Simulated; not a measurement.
## Run report: CH8GeSi, geometry relaxation (part 2 of 2)

The same run, continued: CH8GeSi; RKS B3LYP-D4/def2-SVP. The input holds or restrains some coordinates. It belongs to a series of runs on one base structure; here: pulled along the bonds that form and break, towards end A.

Geometry of the input (Å):
```
Si -0.3687  0.4832  0.7905
Ge 1.3714  0.7924  -1.2556
H  -0.5618  1.1642  -0.9381
H  1.1859  2.2451  -1.8715
H  0.6817  0.1569  -2.5400
H  -1.6908  0.8817  1.3020
H  0.6322  1.0868  1.6741
C  -0.3142  -1.4082  0.7220
H  0.6149  -1.7763  0.2963
H  -0.4231  -1.8411  1.7117
H  -1.1275  -1.7847  0.1085
```

## Trajectory as extended XYZ, continued
```
11
Properties=species:S:1:pos:R:3:forces:R:3 step=2 energy=-65553.12663
Si   -0.3097    0.4327    0.8715   -0.7866   0.0349  -1.9579
Ge    1.2272    0.8014   -1.1787   -0.5094   0.6251  -1.0802
H    -0.4947    1.2130   -1.1144   -0.0362  -0.3147   0.9785
H     1.1859    2.2460   -1.8679    0.2123  -0.0435   0.5294
H     0.6802    0.1543   -2.5375    0.0643  -0.3520   0.4343
H    -1.6862    0.8816    1.2985    0.2380   0.1175  -0.3910
H     0.6455    1.0941    1.6870    0.7847   0.4777   1.0889
C    -0.3121   -1.4165    0.7235    0.1208  -0.1119   0.2060
H     0.6193   -1.7782    0.2950    0.3534  -0.1572  -0.0942
H    -0.4242   -1.8439    1.7171   -0.1147  -0.3159   0.4991
H    -1.1313   -1.7845    0.1057   -0.3267   0.0400  -0.2127
11
Properties=species:S:1:pos:R:3:forces:R:3 step=4 energy=-65553.36332
Si   -0.1978    0.3708    0.9363   -1.0392   0.8059  -0.9736
Ge    0.9395    0.8617   -1.1238   -0.5765   0.9385  -1.9139
H    -0.5064    1.3489   -1.4710   -1.0461   0.2025   0.0050
H     1.2306    2.2625   -1.8061    0.5728  -0.2131   0.7629
H     0.7000    0.0923   -2.4951    0.4409  -0.4698   0.7284
H    -1.6208    0.8823    1.2484    0.7877  -0.0256  -0.4713
H     0.6902    1.0974    1.7998    0.6147   0.0115   1.1870
C    -0.2988   -1.4523    0.7528    0.1744  -0.6748   0.3852
H     0.6329   -1.8075    0.3046    0.1428  -0.3289   0.0620
H    -0.4346   -1.8889    1.7458   -0.0683  -0.4488   0.1927
H    -1.1347   -1.7674    0.1082   -0.0032   0.2028   0.0355
11
Properties=species:S:1:pos:R:3:forces:R:3 step=5 energy=-65554.15219
Si   -0.1580    0.3844    0.9043   -0.4340   0.3170   0.2114
Ge    0.7685    0.9356   -1.1808   -0.4410   0.9259  -2.0972
H    -0.6336    1.4090   -1.5713   -1.0130   0.2957  -0.2651
H     1.3255    2.3058   -1.7477    0.4012  -0.5260   0.6941
H     0.7532   -0.0003   -2.4682    0.4802  -0.1212   0.8723
H    -1.5624    0.8997    1.1938    0.5210   0.0736  -0.4006
H     0.7112    1.0573    1.8852    0.2410  -0.2764   0.5378
C    -0.2820   -1.4697    0.7782    0.1214  -0.2895   0.1706
H     0.6416   -1.8479    0.3229    0.0628  -0.2812   0.1074
H    -0.4398   -1.9243    1.7635   -0.0212  -0.2373   0.0855
H    -1.1244   -1.7495    0.1201    0.0816   0.1194   0.0838
11
Properties=species:S:1:pos:R:3:forces:R:3 step=7 energy=-65555.00430
Si   -0.1293    0.3996    0.7904    0.0233  -0.2796   0.9893
Ge    0.4869    1.0862   -1.3489    0.7525  -0.0153  -0.5788
H    -0.9221    1.5744   -1.5931   -0.4802   0.4524  -0.8370
H     1.5441    2.2318   -1.5474   -0.3854  -0.3650   0.1065
H     0.8233   -0.1039   -2.3209   -0.0960   0.3820   0.2881
H    -1.4864    0.9889    0.9931   -0.0204   0.0179   0.0207
H     0.7228    0.9426    1.8840    0.1472  -0.0495   0.0834
C    -0.2420   -1.4849    0.8140    0.0304  -0.1625  -0.1508
H     0.6694   -1.8907    0.3453   -0.0080  -0.1184   0.0901
H    -0.3732   -1.9570    1.8020    0.0159   0.1831  -0.0048
H    -1.0935   -1.7868    0.1815    0.0207  -0.0452  -0.0066
11
Properties=species:S:1:pos:R:3:forces:R:3 step=8 energy=-65555.03966
Si   -0.0956    0.3796    0.7501    0.2157  -0.4214   0.9653
Ge    0.4895    1.1059   -1.3791    0.2946   0.1005  -0.3400
H    -0.9464    1.5433   -1.5952   -0.4351   0.4182  -0.8011
H     1.4630    2.2951   -1.5225   -0.0811  -0.0576   0.0245
H     0.8580    0.0031   -2.3949    0.0105   0.0320   0.0678
H    -1.4321    0.9930    1.0017   -0.0376   0.0159   0.0160
H     0.7999    0.8657    1.8437    0.0761  -0.0452   0.0034
C    -0.2524   -1.5047    0.8094   -0.0537  -0.0645   0.2417
H     0.6821   -2.0061    0.5081   -0.0286   0.0430   0.0269
H    -0.5079   -1.8287    1.8363    0.0404  -0.0010  -0.1457
H    -1.0581   -1.8463    0.1421   -0.0012  -0.0198  -0.0587
11
Properties=species:S:1:pos:R:3:forces:R:3 step=10 energy=-65555.09943
Si   -0.0111    0.4010    0.7793    0.2459  -0.3511   1.1743
Ge    0.4831    1.0989   -1.3784    0.0764   0.1257  -0.3732
H    -1.0239    1.1642   -1.6777   -0.1430   0.1852  -0.7067
H     1.1495    2.4866   -1.5539   -0.1094  -0.1685  -0.0145
H     1.1622    0.0395   -2.2834   -0.0509   0.1477   0.0803
H    -1.2675    1.1365    1.1408    0.0953  -0.0224  -0.0018
H     1.0212    0.7218    1.8264   -0.1007  -0.0303  -0.1008
C    -0.3326   -1.4715    0.7855    0.0230  -0.0087   0.1303
H     0.5972   -2.0175    0.5444   -0.0920   0.0406   0.0219
H    -0.6847   -1.8143    1.7795    0.0645   0.0978  -0.2097
H    -1.0934   -1.7452    0.0376   -0.0091  -0.0161   0.0000
11
Properties=species:S:1:pos:R:3:forces:R:3 step=11 energy=-65555.11012
Si    0.0280    0.4098    0.8139    0.2797  -0.2551   0.8429
Ge    0.4797    1.0814   -1.3667    0.2731   0.1003  -0.1343
H    -1.0042    0.9653   -1.6710   -0.4970   0.1237  -0.7630
H     0.9878    2.5142   -1.5973   -0.0369   0.0123  -0.0211
H     1.2758    0.0866   -2.2306    0.0130   0.0015  -0.0014
H    -1.1818    1.1883    1.2094   -0.0446   0.0275   0.0177
H     1.0851    0.6806    1.8307    0.0544  -0.0132   0.0593
C    -0.3602   -1.4422    0.7642   -0.0144  -0.0436  -0.0318
H     0.5522   -2.0189    0.5381   -0.0280   0.0254  -0.0069
H    -0.7571   -1.8010    1.7269   -0.0110   0.0294   0.0111
H    -1.1054   -1.6641   -0.0177    0.0115  -0.0082   0.0274
11
Properties=species:S:1:pos:R:3:forces:R:3 step=13 energy=-65555.12582 accepted=F
Si    0.0874    0.4066    0.8133    0.1980  -0.2282   1.0183
Ge    0.4997    1.0689   -1.3678    0.2333   0.2561  -0.4117
H    -0.9322    0.6563   -1.7351   -0.2300   0.0709  -0.6829
H     0.6991    2.5924   -1.5958   -0.0200  -0.2425  -0.0310
H     1.5338    0.2443   -2.1867   -0.1876   0.1499   0.1309
H    -1.0646    1.2508    1.2714    0.0592  -0.0268  -0.0285
H     1.2014    0.5756    1.8032   -0.0612   0.0045  -0.0448
C    -0.4287   -1.4157    0.7567    0.0222  -0.0139  -0.0645
H     0.4288   -2.0513    0.4749   -0.0568   0.0307   0.0426
H    -0.7911   -1.7402    1.7442    0.0026  -0.0439   0.0224
H    -1.2336   -1.5876    0.0217    0.0402   0.0431   0.0493
11
Properties=species:S:1:pos:R:3:forces:R:3 step=14 energy=-65555.11930
Si    0.0710    0.3998    0.8102    0.2351  -0.1741   0.9905
Ge    0.4982    1.0825   -1.3640    0.3403   0.1898  -0.2918
H    -0.9453    0.7623   -1.7110   -0.5110   0.0080  -0.7542
H     0.7805    2.5765   -1.6193   -0.0042  -0.0533   0.0238
H     1.4597    0.2110   -2.2009   -0.0536   0.0332   0.0418
H    -1.0987    1.2276    1.2432    0.0175  -0.0109  -0.0021
H     1.1646    0.6016    1.8121   -0.0192  -0.0075  -0.0057
C    -0.4098   -1.4311    0.7631    0.0012  -0.0008  -0.0330
H     0.4612   -2.0534    0.4997   -0.0202   0.0086   0.0154
H    -0.7808   -1.7575    1.7478    0.0068  -0.0091  -0.0013
H    -1.2006   -1.6194    0.0189    0.0072   0.0161   0.0165
```

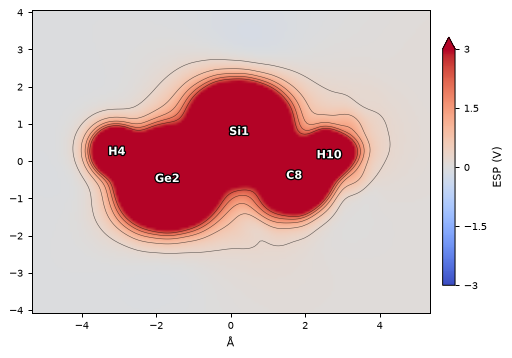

Figure 1. Electrostatic potential on the plane of atoms Ge2, Si1 and C8. Atoms in the plane: Si, Ge, H and C. The potential has no marked negative region in this plane.

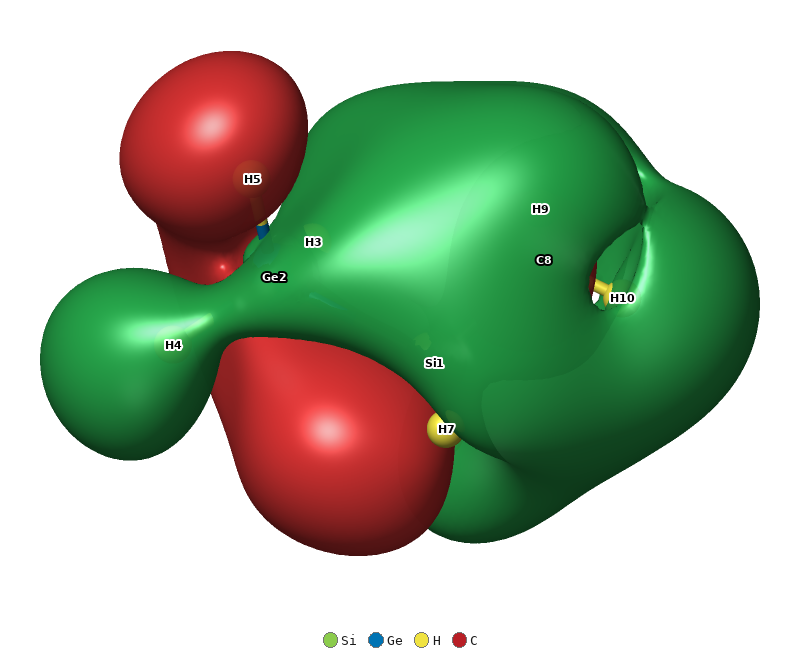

Figure 2. One frontier orbital at ±0.04 Å⁻³ᐟ² (green and red are the two phases), seen face on. The LUMO, at 0.37 eV. By Hirshfeld shares it lies mainly on Si1 (30 %), Ge2 (25 %) and C8 (10 %).

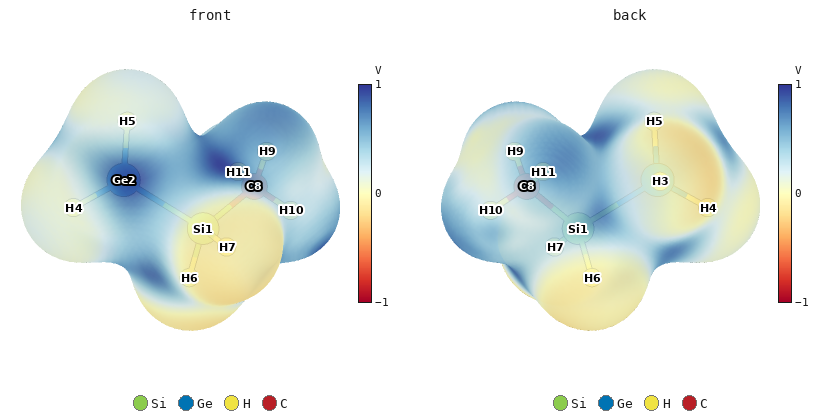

Figure 3. The molecular electrostatic potential painted on the density surface at 0.002 e/bohr³, seen at a tilt and from behind; the colour scale runs from red (negative) to blue (positive).

## Summary

```tsv
quantity	value
outcome	converged under the restraints of the input
total energy	−65555.1196 eV
mean-field energy	−65554.7799 eV
largest force (length of the vector) at the end, held atoms and coordinates included	1.033 eV/Å
hardware	2 threads of Arm Neoverse N1, 16 GiB of memory available, shared host
wall time	64 s (CPU time 2.1 min)
peak memory	0.24 GiB
```
